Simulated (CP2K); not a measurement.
# GFN0-xTB run of C4H5F3O2 (ethyl trifluoroacetate)

What is the energy difference between two shapes of C4H5F3O2 (ethyl trifluoroacetate) at GFN0-xTB? The job is set up through an ASE script.

The calculation is run with CP2K 2026.2.

4 further runs of the same task are left out: 1 that didn't finish, 3 set aside as unsound or not needed.

## (1) Starting point

C4H5F3O2 has 14 atoms, charge 0, and is taken as a singlet. As SMILES, `CCOC(=O)C(F)(F)F`. The shape is that of a GFN2-xTB optimisation. This is one conformer, not always the lowest.

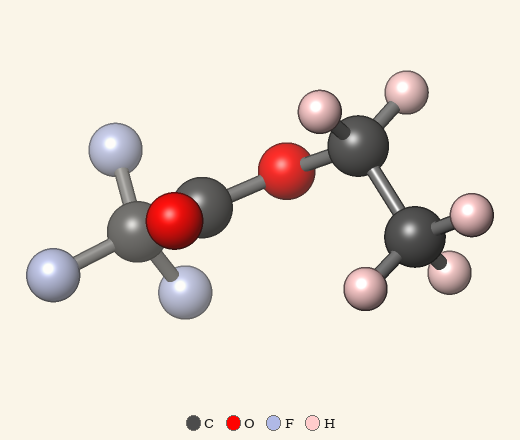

The structure, seen from a chosen angle (carbon dark grey, oxygen red, fluorine light blue, hydrogen pink).

## (2) Energy and forces at GFN0-xTB

File molecule.xyz:

```xyz
14

C     -0.349660    -0.268920    -2.038280
C     -0.220280     0.907320    -1.084630
O     -0.428150     0.490370     0.277510
C      0.587890    -0.052740     0.903060
O      1.699710    -0.224800     0.502410
C      0.130860    -0.458990     2.338420
F      1.092510    -1.097650     2.998820
F     -0.936070    -1.265860     2.294470
F     -0.212600     0.615730     3.057420
H      0.435860    -0.996240    -1.848280
H     -1.316260    -0.750120    -1.913560
H     -0.258910     0.084950    -3.060910
H     -0.995710     1.653570    -1.262460
H      0.770830     1.363390    -1.163970
```

File calc.py:

```python
import numpy as np
from ase.io import read
from ase.calculators.cp2k import CP2K

atoms = read("molecule.xyz")
atoms.set_cell([13.0, 12.9, 16.1])
atoms.center()
cp2k_input = """
&FORCE_EVAL
  METHOD QUICKSTEP
  &DFT
    &QS
      METHOD XTB
      EPS_DEFAULT 1.0E-10
      &XTB
        GFN_TYPE 0
        CHECK_ATOMIC_CHARGES F
      &END XTB
    &END QS
    &POISSON
      PERIODIC NONE
      POISSON_SOLVER ANALYTIC
    &END POISSON
    ! SCF settings
    &SCF
      SCF_GUESS ATOMIC
      EPS_SCF 1.0E-07
      MAX_SCF 150
      ADDED_MOS 8
      &DIAGONALIZATION
        ALGORITHM STANDARD
      &END DIAGONALIZATION
      &MIXING
        METHOD DIRECT_P_MIXING
        ALPHA 0.4
      &END MIXING
      &SMEAR ON
        METHOD FERMI_DIRAC
        ELECTRONIC_TEMPERATURE [K] 300
      &END SMEAR
    &END SCF
    ! extra output
    &PRINT
      &MOMENTS
        PERIODIC F
        REFERENCE COM
        MAX_MOMENT 1
      &END MOMENTS
      &MO ON
        ENERGIES T
        OCCUPATION_NUMBERS T
        NDIGITS 6
        &EACH
          QS_SCF 0
        &END EACH
        ADD_LAST NUMERIC
      &END MO
      &HIRSHFELD OFF
      &END HIRSHFELD
    &END PRINT
  &END DFT
  &SUBSYS
  &END SUBSYS
&END FORCE_EVAL
"""
calc = CP2K(command="cp2k.psmp -s", label="run", inp=cp2k_input, basis_set=None, basis_set_file=None, potential_file=None, pseudo_potential=None, xc=None, cutoff=None, max_scf=None, charge=None, uks=False,
            force_eval_method=None, print_level="LOW", poisson_solver=None, stress_tensor=False)
atoms.calc = calc
e = atoms.get_potential_energy()
f = atoms.get_forces()
print(f"energy = {e:.6f} eV")
print("forces (eV/angstrom):")
for s, v in zip(atoms.get_chemical_symbols(), f):
    print(f"{s:2s} {v[0]:10.5f} {v[1]:10.5f} {v[2]:10.5f}")
```

Launch:

```console
$ OMP_NUM_THREADS=1 python calc.py
```

The log of the run:

```text
energy = -799.025216 eV
forces (eV/angstrom):
C     0.03360    0.27136    0.14415
C     0.16469   -0.41982    1.09121
O     0.10884   -0.13819   -0.27434
C    -1.63995    0.15417    0.94012
O     1.08059   -0.20070   -0.44050
C     0.25654    0.54089   -1.58867
F     0.39879   -0.25871    0.26524
F    -0.30582   -0.24534    0.02437
F    -0.10641    0.30599    0.25926
H     0.06413   -0.02753    0.04813
H    -0.07388   -0.02222    0.02554
H    -0.00668   -0.00083   -0.12787
H     0.02182   -0.01560   -0.14305
H     0.00374    0.05654   -0.22358
```

run.out:

```text
CP2K| version string:                                       CP2K version 2026.2
 CP2K| Input file name                                                   run.inp

 GLOBAL| Basis set file name                                           BASIS_SET
 GLOBAL| Potential file name                                           POTENTIAL
 GLOBAL| Coordinate file name                                      __STD_INPUT__
 GLOBAL| Method name                                                        CP2K
 GLOBAL| Project name                                                        run
 GLOBAL| Run type                                                   ENERGY_FORCE
 GLOBAL| FFT library                                                       FFTW3
 GLOBAL| Diagonalization library                                       ScaLAPACK
 GLOBAL| Global print level                                                  LOW
 GLOBAL| Total number of message passing processes                             1
 GLOBAL| Number of threads for this process                                    1
 GLOBAL| CPU model name                                                  UNKNOWN

 GENERATE|  Preliminary Number of Bonds generated:                             0
 GENERATE|  Achieved consistency in connectivity generation.

 *** WARNING in qs_kind_types.F:2330 :: Information provided in the input ***
 *** file regarding BASIS for KIND <C> will be ignored!                   ***

 *** WARNING in qs_kind_types.F:2330 :: Information provided in the input ***
 *** file regarding BASIS for KIND <O> will be ignored!                   ***

 *** WARNING in qs_kind_types.F:2330 :: Information provided in the input ***
 *** file regarding BASIS for KIND <F> will be ignored!                   ***

 *** WARNING in qs_kind_types.F:2330 :: Information provided in the input ***
 *** file regarding BASIS for KIND <H> will be ignored!                   ***

 TOTAL NUMBERS AND MAXIMUM NUMBERS

[... 41 lines left out ...]
  Core Hamiltonian energy:                                    -29.37179870998714
  Repulsive potential energy:                                   0.14951290534477
  SRB Correction energy:                                       -0.07232010182151
  Charge equilibration energy:                                 -0.13719652892685
  Dispersion energy:                                           -0.00415532159222
  Electronic entropic energy:                                  -0.00000000000000
  Fermi energy:                                                -0.27258956538944
[... 1 line left out ...]
  Total energy:                                               -29.36363765516143
[... 1 line left out ...]
 TB_DIPOLE| Dipole type                                             non-periodic
 TB_DIPOLE| Ref. Point [Bohr]      12.18279801      11.47567159      17.38667530
 TB_DIPOLE| Moment [a.u.]          -0.94731873       0.58042692      -0.88234596
 TB_DIPOLE| Moment [Debye]         -2.40784381       1.47529794      -2.24269951
 TB_DIPOLE| Derivative [a.u.]       0.00000000       0.00000000       0.00000000
[... 13 lines left out ...]
 EEQ| Molecular solver time[s]                                             0.000
 EEQ| Molecular solver time[s]                                             0.000

 ENERGY| Total FORCE_EVAL ( QS ) energy [hartree]            -29.363637655161430

 -------------------------------------------------------------------------------
 -                                                                             -
 -                                T I M I N G                                  -
 -                                                                             -
 -------------------------------------------------------------------------------
 SUBROUTINE                       CALLS  ASD         SELF TIME        TOTAL TIME
                                MAXIMUM       AVERAGE  MAXIMUM  AVERAGE  MAXIMUM
 CP2K                                 1  1.0    0.034    0.034    0.055    0.055
 qs_forces                            1  2.0    0.000    0.000    0.009    0.009
 qs_init_subsys                       1  2.0    0.002    0.002    0.006    0.006
 qs_energies                          1  3.0    0.000    0.000    0.006    0.006
 read_input                           1  2.0    0.003    0.003    0.005    0.005
 build_gfn0_xtb_matrices              2  4.0    0.003    0.003    0.003    0.003
 parser_read_line                   631  3.5    0.000    0.000    0.003    0.003
 parser_read_line_low                 5  4.2    0.003    0.003    0.003    0.003
 section_vals_parse                  23  6.0    0.000    0.000    0.002    0.002
 cp_dbcsr_plus_fm_fm_t                3  7.0    0.000    0.000    0.002    0.002
 qs_energies_init_hamiltonians        1  4.0    0.000    0.000    0.002    0.002
 qs_env_rebuild_pw_env                3  3.7    0.000    0.000    0.002    0.002
 pw_env_rebuild                       2  4.5    0.000    0.000    0.002    0.002
 init_scf_run                         1  4.0    0.000    0.000    0.002    0.002
 scf_env_initial_rho_setup            1  5.0    0.000    0.000    0.001    0.001
 -------------------------------------------------------------------------------

 -------------------------------------------------------------------------------
```

Run time: 0.69 s. Hardware: 1 thread of Arm Neoverse V2, shared host.

## (3) The distorted shape

File molecule.xyz:

```xyz
14

C     -0.280975    -0.264618    -2.080992
C     -0.130337     0.875036    -1.020248
O     -0.477162     0.405791     0.208999
C      0.613812    -0.008258     0.897659
O      1.796637    -0.221139     0.498786
C      0.139858    -0.563636     2.390519
F      1.143859    -1.102559     2.982681
F     -0.979202    -1.185744     2.248331
F     -0.145303     0.582442     3.026634
H      0.407418    -1.006330    -1.787411
H     -1.314067    -0.784658    -1.955555
H     -0.330415     0.080785    -3.087499
H     -0.991474     1.660558    -1.409787
H      0.714541     1.361195    -1.140434
```

File cp2k_ase.py:

```python
import numpy as np
from ase.io import read
from ase.calculators.cp2k import CP2K

atoms = read("molecule.xyz")
atoms.set_cell([13.1, 12.8, 16.1])
atoms.center()
inp = """
&FORCE_EVAL
   METHOD QS
   &DFT
      &QS
         METHOD XTB
         EPS_DEFAULT 1.0E-10
         &XTB
            GFN_TYPE 0
            CHECK_ATOMIC_CHARGES F
         &END XTB
      &END QS
      &POISSON
         PERIODIC NONE
         POISSON_SOLVER ANALYTIC
      &END POISSON
      &SCF
         SCF_GUESS ATOMIC
         EPS_SCF 1.0E-07
         MAX_SCF 150
         ADDED_MOS 8
         &DIAGONALIZATION
            ALGORITHM STANDARD
         &END DIAGONALIZATION
         &MIXING
            METHOD DIRECT_P_MIXING
            ALPHA 0.4
         &END MIXING
         &SMEAR ON
            METHOD FERMI_DIRAC
            ELECTRONIC_TEMPERATURE [K] 300
         &END SMEAR
      &END SCF
      &PRINT
         &MOMENTS
            PERIODIC F
            REFERENCE COM
            MAX_MOMENT 1
         &END MOMENTS
         &MO ON
            ENERGIES T
            OCCUPATION_NUMBERS T
            NDIGITS 6
            &EACH
               QS_SCF 0
            &END EACH
            ADD_LAST NUMERIC
         &END MO
         &HIRSHFELD OFF
         &END HIRSHFELD
      &END PRINT
   &END DFT
   &SUBSYS
   &END SUBSYS
&END FORCE_EVAL
"""
cp2k = CP2K(command="cp2k.psmp -s", label="job", inp=inp, basis_set=None, basis_set_file=None, potential_file=None, pseudo_potential=None, xc=None, cutoff=None, max_scf=None, charge=None, uks=False,
            force_eval_method=None, print_level="LOW", poisson_solver=None, stress_tensor=False)
atoms.calc = cp2k
print("E / eV:", round(atoms.get_potential_energy(), 6))
forces = atoms.get_forces()
print(np.array2string(forces, precision=5, suppress_small=True))
print("largest force / (eV/A): %.4f" % np.linalg.norm(forces, axis=1).max())
```

Launch:

```console
$ OMP_NUM_THREADS=1 python cp2k_ase.py
```

The log of the run:

```text
E / eV: -797.542928
[[-2.73728 -0.0952   1.63237]
 [-6.93971 -0.64614 -3.04347]
 [ 2.5092  -0.75964  2.47548]
 [ 0.11857 -1.67139 -0.09473]
 [-3.08073  0.97531  0.76112]
 [ 1.0118   3.46332 -3.93226]
 [ 1.13069 -1.45909  1.04936]
 [-1.43651 -1.69418  0.17919]
 [-0.27353  0.85989  0.97619]
 [ 1.19495 -0.86495 -0.44786]
 [ 1.38276  0.93568  0.15146]
 [ 0.77544  0.18742 -0.61971]
 [ 1.70237 -1.49078  1.2886 ]
 [ 4.64197  2.25975 -0.37575]]
largest force / (eV/A): 7.6052
```

job.out:

```text
CP2K| version string:                                       CP2K version 2026.2
 CP2K| Input file name                                                   job.inp

 GLOBAL| Basis set file name                                           BASIS_SET
 GLOBAL| Potential file name                                           POTENTIAL
 GLOBAL| Coordinate file name                                      __STD_INPUT__
 GLOBAL| Method name                                                        CP2K
 GLOBAL| Project name                                                        job
 GLOBAL| Run type                                                   ENERGY_FORCE
 GLOBAL| FFT library                                                       FFTW3
 GLOBAL| Diagonalization library                                       ScaLAPACK
 GLOBAL| Global print level                                                  LOW
 GLOBAL| Total number of message passing processes                             1
 GLOBAL| Number of threads for this process                                    1
 GLOBAL| CPU model name                                                  UNKNOWN

 GENERATE|  Preliminary Number of Bonds generated:                             0
 GENERATE|  Achieved consistency in connectivity generation.

 *** WARNING in qs_kind_types.F:2330 :: Information provided in the input ***
 *** file regarding BASIS for KIND <C> will be ignored!                   ***

 *** WARNING in qs_kind_types.F:2330 :: Information provided in the input ***
 *** file regarding BASIS for KIND <O> will be ignored!                   ***

 *** WARNING in qs_kind_types.F:2330 :: Information provided in the input ***
 *** file regarding BASIS for KIND <F> will be ignored!                   ***

 *** WARNING in qs_kind_types.F:2330 :: Information provided in the input ***
 *** file regarding BASIS for KIND <H> will be ignored!                   ***

 TOTAL NUMBERS AND MAXIMUM NUMBERS

[... 41 lines left out ...]
  Core Hamiltonian energy:                                    -29.32331972497671
  Repulsive potential energy:                                   0.15657151943009
  SRB Correction energy:                                       -0.06828111877102
  Charge equilibration energy:                                 -0.13825490286871
  Dispersion energy:                                           -0.00416146450708
  Electronic entropic energy:                                  -0.00000000000000
  Fermi energy:                                                -0.29826686933690
[... 1 line left out ...]
  Total energy:                                               -29.30916457292241
[... 1 line left out ...]
 TB_DIPOLE| Dipole type                                             non-periodic
 TB_DIPOLE| Ref. Point [Bohr]      12.24181910      11.27758555      17.41117841
 TB_DIPOLE| Moment [a.u.]          -1.14347652       0.20133153      -0.33727742
 TB_DIPOLE| Moment [Debye]         -2.90642714       0.51173367      -0.85727361
 TB_DIPOLE| Derivative [a.u.]       0.00000000       0.00000000       0.00000000
[... 13 lines left out ...]
 EEQ| Molecular solver time[s]                                             0.000
 EEQ| Molecular solver time[s]                                             0.000

 ENERGY| Total FORCE_EVAL ( QS ) energy [hartree]            -29.309164572922409

 -------------------------------------------------------------------------------
 -                                                                             -
 -                                T I M I N G                                  -
 -                                                                             -
 -------------------------------------------------------------------------------
 SUBROUTINE                       CALLS  ASD         SELF TIME        TOTAL TIME
                                MAXIMUM       AVERAGE  MAXIMUM  AVERAGE  MAXIMUM
 CP2K                                 1  1.0    0.034    0.034    0.056    0.056
 qs_forces                            1  2.0    0.000    0.000    0.008    0.008
 qs_init_subsys                       1  2.0    0.002    0.002    0.007    0.007
 qs_energies                          1  3.0    0.000    0.000    0.006    0.006
 read_input                           1  2.0    0.003    0.003    0.006    0.006
 parser_read_line                   631  3.5    0.000    0.000    0.004    0.004
 parser_read_line_low                 5  4.2    0.004    0.004    0.004    0.004
 build_gfn0_xtb_matrices              2  4.0    0.003    0.003    0.003    0.003
 section_vals_parse                  23  6.0    0.000    0.000    0.002    0.002
 qs_energies_init_hamiltonians        1  4.0    0.000    0.000    0.002    0.002
 cp_dbcsr_plus_fm_fm_t                3  7.0    0.000    0.000    0.002    0.002
 init_scf_run                         1  4.0    0.000    0.000    0.002    0.002
 dbcsr_multiply_generic               3  8.0    0.000    0.000    0.001    0.001
 scf_env_initial_rho_setup            1  5.0    0.000    0.000    0.001    0.001
 calculate_first_density_matrix       1  6.0    0.000    0.000    0.001    0.001
 -------------------------------------------------------------------------------

 -------------------------------------------------------------------------------
```

Wall time 0.71 s (1 thread of Arm Neoverse V2, shared host).

## (4) Results

Level: GFN0-xTB.

```
                                                  quantity          value
                                 first shape: total energy   -29.36364 Eh
    first shape: dipole moment (from atomic charges alone)         3.61 D
                                  first shape: HOMO energy      -10.75 eV
                                  first shape: LUMO energy       -6.54 eV
                                first shape: HOMO–LUMO gap        4.21 eV
                            first shape: dispersion energy  -10.91 kJ/mol
                             distorted shape: total energy   -29.30916 Eh
distorted shape: dipole moment (from atomic charges alone)         3.07 D
                              distorted shape: HOMO energy      -10.60 eV
                              distorted shape: LUMO energy       -7.24 eV
                            distorted shape: HOMO–LUMO gap        3.36 eV
                        distorted shape: dispersion energy  -10.93 kJ/mol
                    energy change with the atoms displaced       1.482 eV
```

With the atoms displaced the energy rises by 1.48 eV (143 kJ/mol). The first shape isn't relaxed at this level, so the change isn't measured from a minimum. The dipole (first shape) comes from point charges on the atoms alone, without atomic dipoles, so it is partial. The dipole (distorted shape) comes from point charges on the atoms alone, without atomic dipoles, so it is partial.
